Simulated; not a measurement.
CH5BF2O: molecular dynamics (part 2 of 3)

CH5BF2O; RKS B3LYP-D4/def2-SVPD.

Geometry of the input (Å):
```
B  -0.3606  -0.0784  -0.7180
O  0.7683  0.9398  -0.9992
F  -0.2513  -1.1781  -1.4818
F  -1.5661  0.5480  -0.7141
H  0.6820  0.4830  0.1427
C  0.1042  -0.5018  0.9537
H  0.3957  1.8245  -1.0910
H  0.1618  0.2148  1.7807
H  0.9110  -1.2299  1.0284
H  -0.8450  -1.0217  1.0986
```

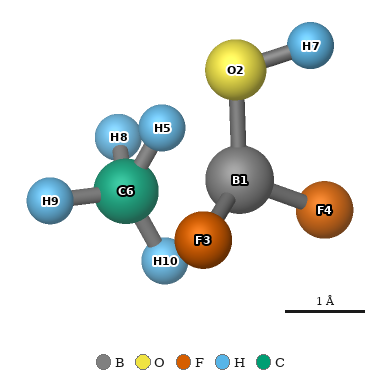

*The geometry at step 24 of the log (ball-and-stick view, seen at a tilt; atoms are numbered from 1 in the order of the input).*

## Trajectory as extended XYZ, continued
```
10
Properties=species:S:1:pos:R:3:forces:R:3 step=2 time_fs=1.0 energy=-9272.08875 temperature=599.0
B    -0.3559   -0.0820   -0.7345   -0.2268   0.3063   0.5684
O     0.7649    0.9327   -1.0029   -0.4851   1.6109  -0.6616
F    -0.2489   -1.1793   -1.4707    0.0262  -0.8214  -0.6381
F    -1.5652    0.5508   -0.7125   -0.2062   0.0989  -0.0971
H     0.6432    0.4875    0.1207    0.3308  -0.0541   0.6361
C     0.1069   -0.4950    0.9588   -0.5639  -0.2416  -0.0741
H     0.3621    1.8369   -1.1294    0.6265  -1.1707   0.1431
H     0.1824    0.2425    1.7694    0.0001   0.0205   0.1402
H     0.8967   -1.2469    1.0383    0.1526  -0.0005  -0.0002
H    -0.8665   -1.0102    1.1091    0.3457   0.2517  -0.0166
10
Properties=species:S:1:pos:R:3:forces:R:3 step=4 time_fs=2.0 energy=-9271.97871 temperature=503.0
B    -0.3518   -0.0853   -0.7501   -0.5443   0.6963   0.9917
O     0.7613    0.9264   -1.0066   -0.7807   2.5109  -1.1687
F    -0.2463   -1.1806   -1.4596    0.0265  -1.3514  -1.0461
F    -1.5642    0.5539   -0.7109   -0.1073   0.0105  -0.1912
H     0.6080    0.4916    0.1036    0.5338  -0.1097   1.0796
C     0.1093   -0.4887    0.9642   -0.9717  -0.3811   0.0054
H     0.3358    1.8390   -1.1659    0.9973  -1.8657   0.3137
H     0.2040    0.2713    1.7595   -0.0291  -0.1774   0.0627
H     0.8824   -1.2621    1.0476    0.1302   0.1510  -0.0164
H    -0.8848   -0.9975    1.1180    0.7452   0.5166  -0.0308
10
Properties=species:S:1:pos:R:3:forces:R:3 step=5 time_fs=2.5 energy=-9271.93273 temperature=475.3
B    -0.3495   -0.0867   -0.7574   -0.6781   0.9052   1.1828
O     0.7593    0.9234   -1.0087   -0.8058   2.6646  -1.3639
F    -0.2450   -1.1815   -1.4545    0.0261  -1.6081  -1.2303
F    -1.5635    0.5557   -0.7100   -0.0570  -0.0365  -0.2345
H     0.5925    0.4927    0.0982    0.5975  -0.1565   1.2698
C     0.1101   -0.4859    0.9669   -1.0700  -0.3560   0.0374
H     0.3269    1.8330   -1.1832    1.0592  -1.9245   0.3604
H     0.2149    0.2855    1.7543   -0.0482  -0.2829   0.0257
H     0.8745   -1.2688    1.0524    0.1383   0.2050  -0.0230
H    -0.8910   -0.9891    1.1217    0.8379   0.5898  -0.0245
10
Properties=species:S:1:pos:R:3:forces:R:3 step=7 time_fs=3.5 energy=-9271.88726 temperature=422.9
B    -0.3459   -0.0889   -0.7713   -0.8427   1.3412   1.5187
O     0.7547    0.9182   -1.0134   -0.6488   2.4459  -1.5883
F    -0.2426   -1.1837   -1.4451    0.0191  -2.0835  -1.5442
F    -1.5622    0.5594   -0.7086    0.0244  -0.1291  -0.3118
H     0.5663    0.4937    0.0961    0.6314  -0.3012   1.5405
C     0.1108   -0.4806    0.9724   -1.0900  -0.2051   0.0409
H     0.3160    1.8070   -1.2163    0.9594  -1.5406   0.3496
H     0.2361    0.3113    1.7423   -0.0838  -0.4465   0.0215
H     0.8594   -1.2793    1.0607    0.1726   0.2749  -0.0297
H    -0.8984   -0.9683    1.1284    0.8585   0.6439   0.0029
10
Properties=species:S:1:pos:R:3:forces:R:3 step=9 time_fs=4.5 energy=-9271.89570 temperature=421.0
B    -0.3435   -0.0896   -0.7837   -0.8504   1.7498   1.7299
O     0.7495    0.9140   -1.0190   -0.2207   1.5352  -1.5350
F    -0.2402   -1.1868   -1.4370   -0.0015  -2.4437  -1.7427
F    -1.5608    0.5635   -0.7074    0.0766  -0.2197  -0.3665
H     0.5453    0.4920    0.1070    0.5528  -0.5272   1.6656
C     0.1110   -0.4760    0.9775   -0.8784   0.0873   0.0208
H     0.3116    1.7661   -1.2446    0.5481  -0.5004   0.1372
H     0.2548    0.3316    1.7298   -0.1074  -0.5349   0.0979
H     0.8454   -1.2853    1.0704    0.2422   0.2785  -0.0424
H    -0.8978   -0.9422    1.1359    0.6386   0.5752   0.0352
10
Properties=species:S:1:pos:R:3:forces:R:3 step=11 time_fs=5.5 energy=-9271.91273 temperature=424.1
B    -0.3414   -0.0887   -0.7945   -0.7179   2.1276   1.7989
O     0.7445    0.9107   -1.0257    0.4278   0.1182  -1.2121
F    -0.2384   -1.1910   -1.4302   -0.0324  -2.6462  -1.7997
F    -1.5593    0.5675   -0.7066    0.1163  -0.3138  -0.3929
H     0.5297    0.4879    0.1326    0.3592  -0.8375   1.6387
C     0.1111   -0.4711    0.9831   -0.3845   0.4599  -0.0164
H     0.3115    1.7214   -1.2702   -0.1253   0.9930  -0.2892
H     0.2734    0.3480    1.7182   -0.1289  -0.5697   0.2411
H     0.8347   -1.2872    1.0801    0.2971   0.2621  -0.0576
H    -0.8907   -0.9106    1.1421    0.1887   0.4066   0.0893
10
Properties=species:S:1:pos:R:3:forces:R:3 step=13 time_fs=6.5 energy=-9271.94666 temperature=456.5
B    -0.3394   -0.0863   -0.8040   -0.4617   2.4677   1.6730
O     0.7400    0.9079   -1.0337    0.9250  -1.0754  -0.8581
F    -0.2369   -1.1968   -1.4249   -0.0780  -2.6561  -1.6956
F    -1.5575    0.5713   -0.7060    0.1400  -0.4173  -0.3847
H     0.5189    0.4748    0.1740    0.0678  -1.1832   1.4779
C     0.1106   -0.4658    0.9893    0.2706   0.7622  -0.0282
H     0.3086    1.6868   -1.2968   -0.6908   2.1784  -0.7218
H     0.2912    0.3595    1.7074   -0.1392  -0.5232   0.4815
H     0.8277   -1.2855    1.0898    0.3127   0.2361  -0.0714
H    -0.8833   -0.8758    1.1495   -0.3464   0.2108   0.1274
10
Properties=species:S:1:pos:R:3:forces:R:3 step=15 time_fs=7.5 energy=-9272.06818 temperature=558.2
B    -0.3379   -0.0822   -0.8121   -0.1320   2.7164   1.3203
O     0.7360    0.9046   -1.0424    0.7772  -1.1397  -0.8442
F    -0.2355   -1.2043   -1.4207   -0.1397  -2.4742  -1.4461
F    -1.5553    0.5746   -0.7052    0.1217  -0.5193  -0.3464
H     0.5092    0.4525    0.2300   -0.2051  -1.4164   1.1612
C     0.1110   -0.4599    0.9957    0.7455   0.8630   0.1434
H     0.2996    1.6722   -1.3295   -0.6416   2.1467  -0.7946
H     0.3071    0.3658    1.7013   -0.1319  -0.4318   0.7756
H     0.8232   -1.2804    1.0993    0.3192   0.1709  -0.0793
H    -0.8814   -0.8393    1.1601   -0.7133   0.0843   0.1102
10
Properties=species:S:1:pos:R:3:forces:R:3 step=16 time_fs=8.0 energy=-9272.16578 temperature=633.0
B    -0.3371   -0.0791   -0.8156    0.0263   2.7875   1.0480
O     0.7340    0.9027   -1.0471    0.4353  -0.6994  -1.0186
F    -0.2348   -1.2085   -1.4188   -0.1756  -2.3144  -1.2726
F    -1.5542    0.5762   -0.7049    0.1003  -0.5695  -0.3160
H     0.5031    0.4363    0.2623   -0.2821  -1.4035   0.9146
C     0.1116   -0.4568    0.9988    0.8498   0.7966   0.3672
H     0.2929    1.6730   -1.3493   -0.3506   1.6291  -0.6370
H     0.3146    0.3678    1.7013   -0.1270  -0.4022   0.9114
H     0.8218   -1.2768    1.1026    0.3216   0.1216  -0.0766
H    -0.8828   -0.8208    1.1662   -0.7980   0.0544   0.0796
10
Properties=species:S:1:pos:R:3:forces:R:3 step=18 time_fs=9.0 energy=-9272.34688 temperature=785.7
B    -0.3358   -0.0713   -0.8220    0.3133   2.7930   0.3940
O     0.7299    0.8985   -1.0567   -0.4717   0.5709  -1.5450
F    -0.2333   -1.2174   -1.4155   -0.2509  -1.8950  -0.8718
F    -1.5518    0.5791   -0.7048    0.0328  -0.6532  -0.2442
H     0.4864    0.3939    0.3327   -0.1803  -0.8467   0.0290
C     0.1136   -0.4503    1.0053    0.6045   0.2079   1.2406
H     0.2766    1.6846   -1.3946    0.4561   0.1599  -0.0755
H     0.3300    0.3701    1.7062   -0.1174  -0.3752   1.1572
H     0.8196   -1.2683    1.1086    0.3259  -0.0174  -0.0637
H    -0.8916   -0.7807    1.1810   -0.7122   0.0558  -0.0206
10
Properties=species:S:1:pos:R:3:forces:R:3 step=20 time_fs=10.0 energy=-9272.37519 temperature=810.3
B    -0.3339   -0.0609   -0.8279    0.5067   2.5378  -0.2509
O     0.7253    0.8949   -1.0670   -1.1600   1.5614  -1.9626
F    -0.2316   -1.2271   -1.4123   -0.3183  -1.3632  -0.4490
F    -1.5492    0.5811   -0.7047   -0.0523  -0.6962  -0.1815
H     0.4687    0.3463    0.4028    0.3908   0.7006  -1.5568
C     0.1156   -0.4437    1.0128   -0.1926  -1.2154   2.8072
H     0.2623    1.6973   -1.4417    1.0882  -1.0239   0.4797
H     0.3458    0.3689    1.7211   -0.1248  -0.4154   1.2959
H     0.8195   -1.2599    1.1145    0.2690  -0.1500  -0.0478
H    -0.9063   -0.7369    1.1960   -0.4068   0.0643  -0.1342
10
Properties=species:S:1:pos:R:3:forces:R:3 step=22 time_fs=11.0 energy=-9272.26000 temperature=740.6
B    -0.3306   -0.0478   -0.8341    0.5280   1.9733  -0.7500
O     0.7202    0.8921   -1.0787   -1.3603   1.9738  -2.1187
F    -0.2303   -1.2374   -1.4095   -0.3647  -0.7482  -0.0503
F    -1.5467    0.5824   -0.7047   -0.1156  -0.6946  -0.1490
H     0.4555    0.3088    0.4589    1.2654   2.8060  -3.3926
C     0.1168   -0.4380    1.0228   -1.2565  -3.0388   4.7103
H     0.2575    1.6994   -1.4839    1.3344  -1.5187   0.7901
H     0.3611    0.3654    1.7480   -0.1612  -0.5652   1.2283
H     0.8213   -1.2546    1.1199    0.1188  -0.2170  -0.0351
H    -0.9253   -0.6905    1.2098    0.0116   0.0295  -0.2331
10
Properties=species:S:1:pos:R:3:forces:R:3 step=24 time_fs=12.0 energy=-9272.29003 temperature=770.8
B    -0.3269   -0.0328   -0.8408    0.3870   1.1615  -1.0388
O     0.7135    0.8907   -1.0918   -1.0452   1.8303  -2.0314
F    -0.2294   -1.2477   -1.4063   -0.3901  -0.1191   0.2809
F    -1.5447    0.5833   -0.7045   -0.1653  -0.6524  -0.1509
H     0.4551    0.2966    0.4847    1.6146   3.6078  -3.9875
C     0.1166   -0.4344    1.0367   -1.7428  -3.4105   5.5484
H     0.2647    1.6851   -1.5186    1.1913  -1.2760   0.7488
H     0.3734    0.3579    1.7859   -0.2138  -0.7558   0.9503
H     0.8251   -1.2494    1.1250   -0.0453  -0.3074  -0.0178
H    -0.9460   -0.6444    1.2213    0.4097  -0.0784  -0.3021
10
Properties=species:S:1:pos:R:3:forces:R:3 step=25 time_fs=12.5 energy=-9272.42402 temperature=868.4
B    -0.3251   -0.0249   -0.8441    0.2634   0.6937  -1.1081
O     0.7095    0.8906   -1.0989   -0.6979   1.5681  -1.8984
F    -0.2289   -1.2527   -1.4048   -0.3975   0.1852   0.4186
F    -1.5438    0.5837   -0.7044   -0.1879  -0.6220  -0.1610
H     0.4615    0.3031    0.4837    1.3761   3.0621  -3.4722
C     0.1161   -0.4336    1.0453   -1.5170  -2.6473   5.2261
H     0.2730    1.6727   -1.5334    0.9811  -0.8916   0.5755
H     0.3788    0.3519    1.8084   -0.2436  -0.8408   0.7504
H     0.8280   -1.2473    1.1280   -0.1372  -0.3483  -0.0142
H    -0.9557   -0.6222    1.2251    0.5606  -0.1591  -0.3167
10
Properties=species:S:1:pos:R:3:forces:R:3 step=27 time_fs=13.5 energy=-9272.72533 temperature=1088.1
B    -0.3216   -0.0091   -0.8514   -0.0625  -0.2964  -1.1082
O     0.7010    0.8904   -1.1139    0.2836   0.7064  -1.4420
F    -0.2280   -1.2626   -1.4012   -0.4057   0.7485   0.6350
F    -1.5422    0.5843   -0.7038   -0.2296  -0.5516  -0.2000
H     0.4829    0.3350    0.4591    0.4447   0.9576  -1.4891
C     0.1144   -0.4331    1.0654   -0.4622  -0.2428   3.6743
H     0.2949    1.6413   -1.5599    0.3502   0.3255  -0.0790
H     0.3868    0.3316    1.8577   -0.2805  -0.9115   0.3438
H     0.8329   -1.2472    1.1351   -0.3487  -0.3755  -0.0313
H    -0.9714   -0.5790    1.2281    0.7107  -0.3602  -0.3035
10
Properties=species:S:1:pos:R:3:forces:R:3 step=29 time_fs=14.5 energy=-9272.79814 temperature=1142.3
B    -0.3181    0.0062   -0.8595   -0.4786  -1.2695  -0.9964
O     0.6928    0.8902   -1.1296    1.4134  -0.3424  -0.8173
F    -0.2278   -1.2724   -1.3976   -0.4009   1.2484   0.7954
F    -1.5408    0.5845   -0.7026   -0.2538  -0.4836  -0.2492
H     0.5081    0.3757    0.4198   -0.3673  -0.8765   0.4511
C     0.1123   -0.4328    1.0883    0.6028   1.7109   2.1132
H     0.3189    1.6122   -1.5846   -0.3675   1.7865  -0.9781
H     0.3917    0.3009    1.9099   -0.2712  -0.8412   0.0120
H     0.8340   -1.2515    1.1419   -0.5589  -0.3595  -0.0649
H    -0.9808   -0.5382    1.2289    0.6821  -0.5731  -0.2659
10
Properties=species:S:1:pos:R:3:forces:R:3 step=31 time_fs=15.5 energy=-9272.71755 temperature=1071.0
B    -0.3152    0.0203   -0.8686   -0.9029  -2.0902  -0.8840
O     0.6854    0.8900   -1.1460    2.0896  -0.5783  -0.6260
F    -0.2286   -1.2818   -1.3934   -0.3848   1.6665   0.9155
F    -1.5393    0.5842   -0.7016   -0.2873  -0.4268  -0.2833
H     0.5320    0.4090    0.3852   -0.8074  -1.8604   1.7261
C     0.1100   -0.4310    1.1127    1.4163   2.6286   1.0557
H     0.3386    1.5997   -1.6185   -0.6304   2.3620  -1.4009
H     0.3941    0.2619    1.9616   -0.2246  -0.6435  -0.1677
H     0.8303   -1.2585    1.1495   -0.7493  -0.3112  -0.1095
H    -0.9830   -0.5032    1.2288    0.4809  -0.7467  -0.2258
10
Properties=species:S:1:pos:R:3:forces:R:3 step=33 time_fs=16.5 energy=-9272.69438 temperature=1058.0
B    -0.3139    0.0321   -0.8785   -1.2195  -2.6232  -0.8922
O     0.6795    0.8895   -1.1627    2.0549   0.4252  -1.2341
F    -0.2297   -1.2902   -1.3885   -0.3676   1.9818   1.0102
F    -1.5380    0.5829   -0.7008   -0.3411  -0.3890  -0.2875
H     0.5464    0.4258    0.3665   -0.9592  -2.2391   2.4288
C     0.1084   -0.4278    1.1381    1.9173   2.8768   0.4110
H     0.3533    1.6090   -1.6647   -0.2805   1.5168  -0.8849
H     0.3963    0.2177    2.0122   -0.1743  -0.3890  -0.2169
H     0.8195   -1.2666    1.1569   -0.8448  -0.3052  -0.1605
H    -0.9812   -0.4758    1.2250    0.2148  -0.8550  -0.1740
10
Properties=species:S:1:pos:R:3:forces:R:3 step=35 time_fs=17.5 energy=-9272.76849 temperature=1126.9
B    -0.3134    0.0418   -0.8892   -1.4218  -2.8685  -1.0667
O     0.6750    0.8893   -1.1802    1.6811   1.9654  -2.2334
F    -0.2312   -1.2971   -1.3834   -0.3482   2.2081   1.0972
F    -1.5370    0.5812   -0.7004   -0.3878  -0.3767  -0.2569
H     0.5509    0.4207    0.3704   -0.9344  -2.2432   2.7109
C     0.1083   -0.4228    1.1641    2.1183   2.6791   0.0385
H     0.3640    1.6336   -1.7199    0.2742  -0.0560   0.2019
H     0.3998    0.1690    2.0621   -0.1266  -0.1110  -0.1563
H     0.7999   -1.2780    1.1639   -0.8586  -0.3146  -0.2130
H    -0.9781   -0.4561    1.2201    0.0037  -0.8828  -0.1222
10
Properties=species:S:1:pos:R:3:forces:R:3 step=36 time_fs=18.0 energy=-9272.83328 temperature=1167.2
B    -0.3133    0.0459   -0.8949   -1.4728  -2.8978  -1.2074
O     0.6732    0.8896   -1.1894    1.5148   2.5541  -2.6163
F    -0.2321   -1.3002   -1.3808   -0.3361   2.3003   1.1392
F    -1.5365    0.5803   -0.7004   -0.4044  -0.3788  -0.2322
H     0.5497    0.4100    0.3821   -0.8680  -2.1236   2.7010
C     0.1090   -0.4197    1.1768    2.1070   2.4588  -0.0400
H     0.3700    1.6469   -1.7474    0.4686  -0.7338   0.6977
H     0.4015    0.1439    2.0872   -0.1048   0.0127  -0.1119
H     0.7875   -1.2846    1.1661   -0.8422  -0.3204  -0.2317
H    -0.9765   -0.4488    1.2181   -0.0620  -0.8716  -0.0983
10
Properties=species:S:1:pos:R:3:forces:R:3 step=38 time_fs=19.0 energy=-9273.03310 temperature=1272.8
B    -0.3140    0.0523   -0.9071   -1.4534  -2.8101  -1.5486
O     0.6704    0.8915   -1.2091    1.2767   3.0480  -2.9033
F    -0.2341   -1.3056   -1.3755   -0.3069   2.4517   1.2128
F    -1.5354    0.5781   -0.7002   -0.4219  -0.3884  -0.1741
H     0.5427    0.3743    0.4247   -0.5995  -1.5756   2.2952
C     0.1112   -0.4121    1.2018    1.8796   1.6791   0.0995
H     0.3853    1.6654   -1.7955    0.6193  -1.5379   1.3319
H     0.4034    0.0954    2.1364   -0.0719   0.2025  -0.0213
H     0.7586   -1.3008    1.1694   -0.8077  -0.2682  -0.2433
H    -0.9737   -0.4402    1.2152   -0.1143  -0.8010  -0.0487
10
Properties=species:S:1:pos:R:3:forces:R:3 step=40 time_fs=20.0 energy=-9273.28943 temperature=1455.6
B    -0.3156    0.0562   -0.9201   -1.3200  -2.5845  -1.8862
O     0.6682    0.8951   -1.2304    1.1400   2.6506  -2.5439
F    -0.2370   -1.3098   -1.3694   -0.2660   2.5635   1.2625
F    -1.5347    0.5754   -0.6997   -0.3976  -0.4022  -0.1181
H     0.5320    0.3222    0.4893    0.0048  -0.3779   1.1410
C     0.1150   -0.4038    1.2263    1.1795   0.2635   0.8885
H     0.4054    1.6675   -1.8284    0.5120  -1.5727   1.4238
H     0.4024    0.0491    2.1856   -0.0657   0.3014   0.0215
H     0.7231   -1.3205    1.1712   -0.7418  -0.1690  -0.2103
H    -0.9718   -0.4399    1.2110   -0.0452  -0.6726   0.0212
10
Properties=species:S:1:pos:R:3:forces:R:3 step=42 time_fs=21.0 energy=-9273.41647 temperature=1562.8
B    -0.3185    0.0580   -0.9344   -1.0701  -2.2747  -2.1331
O     0.6670    0.9001   -1.2531    1.0702   1.5155  -1.6564
F    -0.2401   -1.3129   -1.3626   -0.2217   2.6417   1.2791
F    -1.5341    0.5728   -0.6999   -0.3525  -0.4120  -0.0747
H     0.5204    0.2676    0.5630    1.1036   1.5989  -0.8965
C     0.1193   -0.3956    1.2518   -0.1656  -1.8619   2.5086
H     0.4306    1.6556   -1.8474    0.2241  -0.9325   0.9946
H     0.4014    0.0035    2.2348   -0.0876   0.3365   0.0095
H     0.6779   -1.3401    1.1703   -0.5804  -0.1250  -0.1502
H    -0.9704   -0.4456    1.2066    0.0800  -0.4866   0.1192
10
Properties=species:S:1:pos:R:3:forces:R:3 step=44 time_fs=22.0 energy=-9273.34977 temperature=1528.3
B    -0.3225    0.0572   -0.9511   -0.7774  -1.8984  -2.2419
O     0.6661    0.9059   -1.2768    1.0700  -0.1891  -0.3805
F    -0.2433   -1.3150   -1.3554   -0.1790   2.6695   1.2483
F    -1.5340    0.5700   -0.7003   -0.2848  -0.4261  -0.0608
H     0.5184    0.2283    0.6285    2.3481   3.6110  -3.0333
C     0.1231   -0.3891    1.2794   -1.7317  -4.0621   4.2540
H     0.4570    1.6375   -1.8571   -0.1801   0.2879   0.0816
H     0.3981   -0.0395    2.2823   -0.1069   0.3284  -0.0168
H     0.6245   -1.3609    1.1673   -0.3574  -0.0773  -0.0677
H    -0.9686   -0.4555    1.2036    0.1991  -0.2438   0.2172
10
Properties=species:S:1:pos:R:3:forces:R:3 step=45 time_fs=22.5 energy=-9273.33734 temperature=1528.2
B    -0.3245    0.0561   -0.9600   -0.6416  -1.6902  -2.2427
O     0.6658    0.9092   -1.2889    1.0884  -1.1635   0.3317
F    -0.2450   -1.3158   -1.3517   -0.1556   2.6623   1.2159
F    -1.5342    0.5684   -0.7006   -0.2399  -0.4369  -0.0652
H     0.5261    0.2206    0.6524    2.6281   3.9992  -3.4578
C     0.1245   -0.3871    1.2946   -2.1578  -4.5593   4.4883
H     0.4697    1.6288   -1.8609   -0.3970   1.0398  -0.5010
H     0.3960   -0.0597    2.3049   -0.1096   0.3171  -0.0076
H     0.5953   -1.3709    1.1647   -0.2222  -0.0635  -0.0207
H    -0.9666   -0.4611    1.2028    0.2072  -0.1050   0.2590
```

A run of the calculation behind this (10 atoms in its input) took 2.8 min (wall time) on 4 threads of Arm Neoverse V1. The command was `dft run in.yaml --threads 4 --pin off --events-out ev --progress --plain --max-ram 9574MiB`. The host was shared, so the time is rough. The program was a development build.
